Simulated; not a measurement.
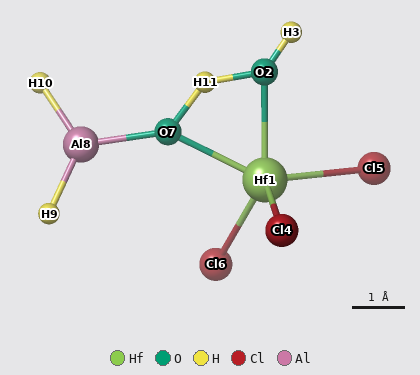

The starting structure (ball-and-stick view, seen on its broad side; atoms are numbered from 1 in the order of the input). Sticks mark near contacts. Bond lengths as drawn: Al–H 1.56 to 1.57 Å, Al–O 1.73 Å, Cl–Hf 2.37 to 2.41 Å, Hf–O 2.11 to 2.12 Å and H–O 0.94 to 1.21 Å.

## AlHfH4Cl3O2: molecular dynamics (part 1 of 3)

- system: AlHfH4Cl3O2
- method: RHF/def2-SVP

It belongs to a series of runs on one base structure; here: dynamics from the highest image of the converged band. Figures and captions count atoms from 1; the log counts them from 0 in places.

## What the program printed
```
Engine: dft, aarch64-unknown-linux-gnu
Functional definition: HF
  exchange = exact_x
  correlation = 0
1529 factors; integrals over basis functions are off by at most 4.4e-4 eV
mean field evaluation 1: about -49510.5834 eV, gradient 5.0e1 eV
mean field evaluation 2: about -49510.7126 eV, gradient 5.0e1 eV
mean field evaluation 4: about -49516.2574 eV, gradient 3.1e0 eV
mean field evaluation 8: about -49516.3107 eV, gradient 3.0e-1 eV
mean field -49516.31099204 eV, -1819.6908655965 hartree, gradient 2.5e-5 eV, S^2 0.000000; 0 other end points of the search recorded, 0 dependent functions left out
the calculation of the forces begins
reference -49516.31099204 eV, -1819.6908655965 hartree; 48, 48 occupied and 104, 104 virtual orbitals, 1529 factors
md step     0: t =     0.00 fs  T =   300.0 K  F+E_penalty+E_count = -49516.31099204 eV  E_kin = 0.349002 eV  conserved = -49515.96199005 eV  (40 SCF iters)
these checks for a lower state are left out or cut short: starts, cluster_reference, orbital_swaps, neighbouring_geometries, increment
1529 factors; integrals over basis functions are off by at most 4.4e-4 eV
mean field evaluation 16: about -49516.0774 eV, gradient 3.3e0 eV
mean field -49516.30869087 eV, -1819.6907810299 hartree, gradient 9.6e-6 eV, S^2 0.000000; 0 other end points of the search recorded, 0 dependent functions left out
the calculation of the forces begins
reference -49516.30869087 eV, -1819.6907810299 hartree; 48, 48 occupied and 104, 104 virtual orbitals, 1529 factors
md step     1: t =     0.50 fs  T =   298.0 K  F+E_penalty+E_count = -49516.30869087 eV  E_kin = 0.346730 eV  conserved = -49515.96196064 eV  (40 SCF iters)
[... from here on the SCF iterations and repeated set-up lines of each step are left out, up to the last step ...]
md step     2: t =     1.00 fs  T =   292.4 K  F+E_penalty+E_count = -49516.30205606 eV  E_kin = 0.340191 eV  conserved = -49515.96186547 eV  (40 SCF iters)
md step     3: t =     1.50 fs  T =   284.4 K  F+E_penalty+E_count = -49516.29263134 eV  E_kin = 0.330890 eV  conserved = -49515.96174106 eV  (38 SCF iters)
md step     4: t =     2.00 fs  T =   275.8 K  F+E_penalty+E_count = -49516.28243843 eV  E_kin = 0.320811 eV  conserved = -49515.96162710 eV  (38 SCF iters)
md step     5: t =     2.50 fs  T =   268.0 K  F+E_penalty+E_count = -49516.27337185 eV  E_kin = 0.311826 eV  conserved = -49515.96154570 eV  (38 SCF iters)
md step     6: t =     3.00 fs  T =   262.5 K  F+E_penalty+E_count = -49516.26684847 eV  E_kin = 0.305347 eV  conserved = -49515.96150121 eV  (38 SCF iters)
md step     7: t =     3.50 fs  T =   259.8 K  F+E_penalty+E_count = -49516.26375016 eV  E_kin = 0.302261 eV  conserved = -49515.96148964 eV  (38 SCF iters)
md step     8: t =     4.00 fs  T =   260.4 K  F+E_penalty+E_count = -49516.26447108 eV  E_kin = 0.302952 eV  conserved = -49515.96151880 eV  (40 SCF iters)
md step     9: t =     4.50 fs  T =   264.1 K  F+E_penalty+E_count = -49516.26881927 eV  E_kin = 0.307211 eV  conserved = -49515.96160841 eV  (40 SCF iters)
md step    10: t =     5.00 fs  T =   269.9 K  F+E_penalty+E_count = -49516.27574709 eV  E_kin = 0.313972 eV  conserved = -49515.96177556 eV  (39 SCF iters)
md step    11: t =     5.50 fs  T =   276.0 K  F+E_penalty+E_count = -49516.28312435 eV  E_kin = 0.321113 eV  conserved = -49515.96201150 eV  (39 SCF iters)
md step    12: t =     6.00 fs  T =   279.9 K  F+E_penalty+E_count = -49516.28790610 eV  E_kin = 0.325648 eV  conserved = -49515.96225784 eV  (39 SCF iters)
md step    13: t =     6.50 fs  T =   279.0 K  F+E_penalty+E_count = -49516.28700415 eV  E_kin = 0.324594 eV  conserved = -49515.96241015 eV  (39 SCF iters)
md step    14: t =     7.00 fs  T =   272.0 K  F+E_penalty+E_count = -49516.27881417 eV  E_kin = 0.316455 eV  conserved = -49515.96235945 eV  (39 SCF iters)
md step    15: t =     7.50 fs  T =   260.2 K  F+E_penalty+E_count = -49516.26472618 eV  E_kin = 0.302646 eV  conserved = -49515.96208067 eV  (39 SCF iters)
md step    16: t =     8.00 fs  T =   247.3 K  F+E_penalty+E_count = -49516.24934196 eV  E_kin = 0.287638 eV  conserved = -49515.96170414 eV  (39 SCF iters)
md step    17: t =     8.50 fs  T =   238.1 K  F+E_penalty+E_count = -49516.23847309 eV  E_kin = 0.277011 eV  conserved = -49515.96146235 eV  (40 SCF iters)
md step    18: t =     9.00 fs  T =   235.7 K  F+E_penalty+E_count = -49516.23576222 eV  E_kin = 0.274252 eV  conserved = -49515.96151063 eV  (39 SCF iters)
md step    19: t =     9.50 fs  T =   239.6 K  F+E_penalty+E_count = -49516.24047754 eV  E_kin = 0.278686 eV  conserved = -49515.96179134 eV  (40 SCF iters)
md step    20: t =    10.00 fs  T =   246.1 K  F+E_penalty+E_count = -49516.24836443 eV  E_kin = 0.286270 eV  conserved = -49515.96209451 eV  (37 SCF iters)
md step    21: t =    10.50 fs  T =   251.4 K  F+E_penalty+E_count = -49516.25473662 eV  E_kin = 0.292506 eV  conserved = -49515.96223071 eV  (40 SCF iters)
md step    22: t =    11.00 fs  T =   253.8 K  F+E_penalty+E_count = -49516.25735853 eV  E_kin = 0.295219 eV  conserved = -49515.96213925 eV  (39 SCF iters)
md step    23: t =    11.50 fs  T =   254.1 K  F+E_penalty+E_count = -49516.25748743 eV  E_kin = 0.295611 eV  conserved = -49515.96187651 eV  (39 SCF iters)
md step    24: t =    12.00 fs  T =   255.8 K  F+E_penalty+E_count = -49516.25910549 eV  E_kin = 0.297550 eV  conserved = -49515.96155564 eV  (40 SCF iters)
md step    25: t =    12.50 fs  T =   262.9 K  F+E_penalty+E_count = -49516.26719052 eV  E_kin = 0.305895 eV  conserved = -49515.96129515 eV  (39 SCF iters)
md step    26: t =    13.00 fs  T =   279.1 K  F+E_penalty+E_count = -49516.28583074 eV  E_kin = 0.324641 eV  conserved = -49515.96119012 eV  (39 SCF iters)
md step    27: t =    13.50 fs  T =   305.5 K  F+E_penalty+E_count = -49516.31668050 eV  E_kin = 0.355383 eV  conserved = -49515.96129747 eV  (40 SCF iters)
md step    28: t =    14.00 fs  T =   340.7 K  F+E_penalty+E_count = -49516.35803246 eV  E_kin = 0.396406 eV  conserved = -49515.96162628 eV  (39 SCF iters)
md step    29: t =    14.50 fs  T =   380.4 K  F+E_penalty+E_count = -49516.40469973 eV  E_kin = 0.442575 eV  conserved = -49515.96212477 eV  (40 SCF iters)
md step    30: t =    15.00 fs  T =   418.0 K  F+E_penalty+E_count = -49516.44891136 eV  E_kin = 0.486244 eV  conserved = -49515.96266717 eV  (39 SCF iters)
md step    31: t =    15.50 fs  T =   446.4 K  F+E_penalty+E_count = -49516.48237689 eV  E_kin = 0.519318 eV  conserved = -49515.96305893 eV  (39 SCF iters)
md step    32: t =    16.00 fs  T =   461.0 K  F+E_penalty+E_count = -49516.49934080 eV  E_kin = 0.536245 eV  conserved = -49515.96309579 eV  (39 SCF iters)
md step    33: t =    16.50 fs  T =   461.5 K  F+E_penalty+E_count = -49516.49962011 eV  E_kin = 0.536923 eV  conserved = -49515.96269717 eV  (39 SCF iters)
md step    34: t =    17.00 fs  T =   453.5 K  F+E_penalty+E_count = -49516.48960995 eV  E_kin = 0.527569 eV  conserved = -49515.96204113 eV  (39 SCF iters)
md step    35: t =    17.50 fs  T =   445.2 K  F+E_penalty+E_count = -49516.47940377 eV  E_kin = 0.517877 eV  conserved = -49515.96152725 eV  (39 SCF iters)
md step    36: t =    18.00 fs  T =   443.0 K  F+E_penalty+E_count = -49516.47681387 eV  E_kin = 0.515334 eV  conserved = -49515.96148015 eV  (39 SCF iters)
md step    37: t =    18.50 fs  T =   447.6 K  F+E_penalty+E_count = -49516.48261416 eV  E_kin = 0.520754 eV  conserved = -49515.96185994 eV  (39 SCF iters)
md step    38: t =    19.00 fs  T =   454.5 K  F+E_penalty+E_count = -49516.49110112 eV  E_kin = 0.528784 eV  conserved = -49515.96231697 eV  (39 SCF iters)
md step    39: t =    19.50 fs  T =   457.9 K  F+E_penalty+E_count = -49516.49520723 eV  E_kin = 0.532688 eV  conserved = -49515.96251880 eV  (38 SCF iters)
md step    40: t =    20.00 fs  T =   454.9 K  F+E_penalty+E_count = -49516.49155602 eV  E_kin = 0.529185 eV  conserved = -49515.96237124 eV  (39 SCF iters)
md step    41: t =    20.50 fs  T =   447.1 K  F+E_penalty+E_count = -49516.48212347 eV  E_kin = 0.520137 eV  conserved = -49515.96198657 eV  (39 SCF iters)
md step    42: t =    21.00 fs  T =   439.4 K  F+E_penalty+E_count = -49516.47269782 eV  E_kin = 0.511149 eV  conserved = -49515.96154920 eV  (39 SCF iters)
md step    43: t =    21.50 fs  T =   437.4 K  F+E_penalty+E_count = -49516.47005825 eV  E_kin = 0.508840 eV  conserved = -49515.96121837 eV  (40 SCF iters)
md step    44: t =    22.00 fs  T =   445.5 K  F+E_penalty+E_count = -49516.47941207 eV  E_kin = 0.518315 eV  conserved = -49515.96109732 eV  (39 SCF iters)
md step    45: t =    22.50 fs  T =   465.4 K  F+E_penalty+E_count = -49516.50267551 eV  E_kin = 0.541441 eV  conserved = -49515.96123453 eV  (39 SCF iters)
md step    46: t =    23.00 fs  T =   495.1 K  F+E_penalty+E_count = -49516.53765453 eV  E_kin = 0.576027 eV  conserved = -49515.96162730 eV  (39 SCF iters)
md step    47: t =    23.50 fs  T =   529.5 K  F+E_penalty+E_count = -49516.57815451 eV  E_kin = 0.615954 eV  conserved = -49515.96220030 eV  (39 SCF iters)
md step    48: t =    24.00 fs  T =   560.9 K  F+E_penalty+E_count = -49516.61531174 eV  E_kin = 0.652539 eV  conserved = -49515.96277261 eV  (39 SCF iters)
md step    49: t =    24.50 fs  T =   582.3 K  F+E_penalty+E_count = -49516.64053570 eV  E_kin = 0.677470 eV  conserved = -49515.96306594 eV  (40 SCF iters)
md step    50: t =    25.00 fs  T =   590.5 K  F+E_penalty+E_count = -49516.64977644 eV  E_kin = 0.686946 eV  conserved = -49515.96283017 eV  (39 SCF iters)
md step    51: t =    25.50 fs  T =   588.8 K  F+E_penalty+E_count = -49516.64702806 eV  E_kin = 0.684918 eV  conserved = -49515.96211038 eV  (40 SCF iters)
md step    52: t =    26.00 fs  T =   586.1 K  F+E_penalty+E_count = -49516.64325025 eV  E_kin = 0.681847 eV  conserved = -49515.96140309 eV  (40 SCF iters)
md step    53: t =    26.50 fs  T =   591.0 K  F+E_penalty+E_count = -49516.64891009 eV  E_kin = 0.687586 eV  conserved = -49515.96132445 eV  (40 SCF iters)
md step    54: t =    27.00 fs  T =   604.5 K  F+E_penalty+E_count = -49516.66519655 eV  E_kin = 0.703226 eV  conserved = -49515.96197100 eV  (40 SCF iters)
md step    55: t =    27.50 fs  T =   618.8 K  F+E_penalty+E_count = -49516.68271982 eV  E_kin = 0.719926 eV  conserved = -49515.96279381 eV  (39 SCF iters)
md step    56: t =    28.00 fs  T =   624.2 K  F+E_penalty+E_count = -49516.68936305 eV  E_kin = 0.726188 eV  conserved = -49515.96317491 eV  (40 SCF iters)
md step    57: t =    28.50 fs  T =   615.8 K  F+E_penalty+E_count = -49516.67937432 eV  E_kin = 0.716442 eV  conserved = -49515.96293244 eV  (39 SCF iters)
md step    58: t =    29.00 fs  T =   596.6 K  F+E_penalty+E_count = -49516.65637976 eV  E_kin = 0.694090 eV  conserved = -49515.96228987 eV  (39 SCF iters)
md step    59: t =    29.50 fs  T =   574.8 K  F+E_penalty+E_count = -49516.63028689 eV  E_kin = 0.668693 eV  conserved = -49515.96159364 eV  (38 SCF iters)
md step    60: t =    30.00 fs  T =   559.5 K  F+E_penalty+E_count = -49516.61201654 eV  E_kin = 0.650899 eV  conserved = -49515.96111712 eV  (40 SCF iters)
md step    61: t =    30.50 fs  T =   557.1 K  F+E_penalty+E_count = -49516.60911980 eV  E_kin = 0.648109 eV  conserved = -49515.96101030 eV  (39 SCF iters)
md step    62: t =    31.00 fs  T =   569.0 K  F+E_penalty+E_count = -49516.62329205 eV  E_kin = 0.661982 eV  conserved = -49515.96130979 eV  (39 SCF iters)
md step    63: t =    31.50 fs  T =   591.3 K  F+E_penalty+E_count = -49516.64979605 eV  E_kin = 0.687857 eV  conserved = -49515.96193866 eV  (40 SCF iters)
md step    64: t =    32.00 fs  T =   615.6 K  F+E_penalty+E_count = -49516.67881563 eV  E_kin = 0.716129 eV  conserved = -49515.96268682 eV  (39 SCF iters)
md step    65: t =    32.50 fs  T =   632.5 K  F+E_penalty+E_count = -49516.69898180 eV  E_kin = 0.735775 eV  conserved = -49515.96320646 eV  (39 SCF iters)
md step    66: t =    33.00 fs  T =   635.9 K  F+E_penalty+E_count = -49516.70288685 eV  E_kin = 0.739759 eV  conserved = -49515.96312816 eV  (39 SCF iters)
md step    67: t =    33.50 fs  T =   627.6 K  F+E_penalty+E_count = -49516.69251553 eV  E_kin = 0.730149 eV  conserved = -49515.96236686 eV  (40 SCF iters)
md step    68: t =    34.00 fs  T =   617.7 K  F+E_penalty+E_count = -49516.67997512 eV  E_kin = 0.718563 eV  conserved = -49515.96141188 eV  (40 SCF iters)
md step    69: t =    34.50 fs  T =   617.8 K  F+E_penalty+E_count = -49516.67979017 eV  E_kin = 0.718709 eV  conserved = -49515.96108158 eV  (40 SCF iters)
md step    70: t =    35.00 fs  T =   632.0 K  F+E_penalty+E_count = -49516.69689473 eV  E_kin = 0.735184 eV  conserved = -49515.96171082 eV  (40 SCF iters)
md step    71: t =    35.50 fs  T =   652.5 K  F+E_penalty+E_count = -49516.72185848 eV  E_kin = 0.759107 eV  conserved = -49515.96275115 eV  (39 SCF iters)
md step    72: t =    36.00 fs  T =   666.5 K  F+E_penalty+E_count = -49516.73876962 eV  E_kin = 0.775384 eV  conserved = -49515.96338573 eV  (40 SCF iters)
md step    73: t =    36.50 fs  T =   665.4 K  F+E_penalty+E_count = -49516.73734763 eV  E_kin = 0.774070 eV  conserved = -49515.96327725 eV  (40 SCF iters)
md step    74: t =    37.00 fs  T =   649.7 K  F+E_penalty+E_count = -49516.71847207 eV  E_kin = 0.755831 eV  conserved = -49515.96264108 eV  (40 SCF iters)
md step    75: t =    37.50 fs  T =   627.1 K  F+E_penalty+E_count = -49516.69143326 eV  E_kin = 0.729546 eV  conserved = -49515.96188723 eV  (39 SCF iters)
md step    76: t =    38.00 fs  T =   607.2 K  F+E_penalty+E_count = -49516.66776626 eV  E_kin = 0.706422 eV  conserved = -49515.96134378 eV  (40 SCF iters)
md step    77: t =    38.50 fs  T =   597.2 K  F+E_penalty+E_count = -49516.65597814 eV  E_kin = 0.694796 eV  conserved = -49515.96118206 eV  (40 SCF iters)
md step    78: t =    39.00 fs  T =   599.3 K  F+E_penalty+E_count = -49516.65863353 eV  E_kin = 0.697195 eV  conserved = -49515.96143835 eV  (40 SCF iters)
md step    79: t =    39.50 fs  T =   610.0 K  F+E_penalty+E_count = -49516.67167635 eV  E_kin = 0.709640 eV  conserved = -49515.96203678 eV  (39 SCF iters)
md step    80: t =    40.00 fs  T =   621.5 K  F+E_penalty+E_count = -49516.68574543 eV  E_kin = 0.722976 eV  conserved = -49515.96276989 eV  (39 SCF iters)
md step    81: t =    40.50 fs  T =   624.4 K  F+E_penalty+E_count = -49516.68966816 eV  E_kin = 0.726384 eV  conserved = -49515.96328418 eV  (40 SCF iters)
md step    82: t =    41.00 fs  T =   612.8 K  F+E_penalty+E_count = -49516.67610055 eV  E_kin = 0.712921 eV  conserved = -49515.96317947 eV  (39 SCF iters)
md step    83: t =    41.50 fs  T =   588.9 K  F+E_penalty+E_count = -49516.64746389 eV  E_kin = 0.685144 eV  conserved = -49515.96231950 eV  (39 SCF iters)
md step    84: t =    42.00 fs  T =   564.1 K  F+E_penalty+E_count = -49516.61741925 eV  E_kin = 0.656245 eV  conserved = -49515.96117470 eV  (40 SCF iters)
md step    85: t =    42.50 fs  T =   552.5 K  F+E_penalty+E_count = -49516.60337459 eV  E_kin = 0.642743 eV  conserved = -49515.96063169 eV  (41 SCF iters)
md step    86: t =    43.00 fs  T =   560.7 K  F+E_penalty+E_count = -49516.61346472 eV  E_kin = 0.652325 eV  conserved = -49515.96114021 eV  (41 SCF iters)
md step    87: t =    43.50 fs  T =   582.7 K  F+E_penalty+E_count = -49516.64012080 eV  E_kin = 0.677906 eV  conserved = -49515.96221441 eV  (40 SCF iters)
md step    88: t =    44.00 fs  T =   605.2 K  F+E_penalty+E_count = -49516.66702298 eV  E_kin = 0.704013 eV  conserved = -49515.96301005 eV  (40 SCF iters)
md step    89: t =    44.50 fs  T =   617.6 K  F+E_penalty+E_count = -49516.68154669 eV  E_kin = 0.718429 eV  conserved = -49515.96311774 eV  (41 SCF iters)
md step    90: t =    45.00 fs  T =   617.8 K  F+E_penalty+E_count = -49516.68135656 eV  E_kin = 0.718681 eV  conserved = -49515.96267600 eV  (40 SCF iters)
md step    91: t =    45.50 fs  T =   611.0 K  F+E_penalty+E_count = -49516.67282816 eV  E_kin = 0.710787 eV  conserved = -49515.96204115 eV  (40 SCF iters)
md step    92: t =    46.00 fs  T =   605.3 K  F+E_penalty+E_count = -49516.66571854 eV  E_kin = 0.704192 eV  conserved = -49515.96152617 eV  (40 SCF iters)
md step    93: t =    46.50 fs  T =   607.6 K  F+E_penalty+E_count = -49516.66814119 eV  E_kin = 0.706816 eV  conserved = -49515.96132536 eV  (40 SCF iters)
md step    94: t =    47.00 fs  T =   620.4 K  F+E_penalty+E_count = -49516.68330147 eV  E_kin = 0.721778 eV  conserved = -49515.96152310 eV  (39 SCF iters)
md step    95: t =    47.50 fs  T =   641.2 K  F+E_penalty+E_count = -49516.70807202 eV  E_kin = 0.745976 eV  conserved = -49515.96209647 eV  (40 SCF iters)
md step    96: t =    48.00 fs  T =   662.4 K  F+E_penalty+E_count = -49516.73344382 eV  E_kin = 0.770558 eV  conserved = -49515.96288588 eV  (40 SCF iters)
```

Cost: the run behind this (11 atoms in its input) needed 6.8 min (wall time) on 4 threads of Arm Neoverse V2, with a peak memory of 0.48 GiB. The command was `dft run input.yaml --threads 4 --pin off --max-ram 5120MiB --backend cpu --events-out ev --progress --plain --runs-dir out`. The host was shared with other jobs. The program was a development build.
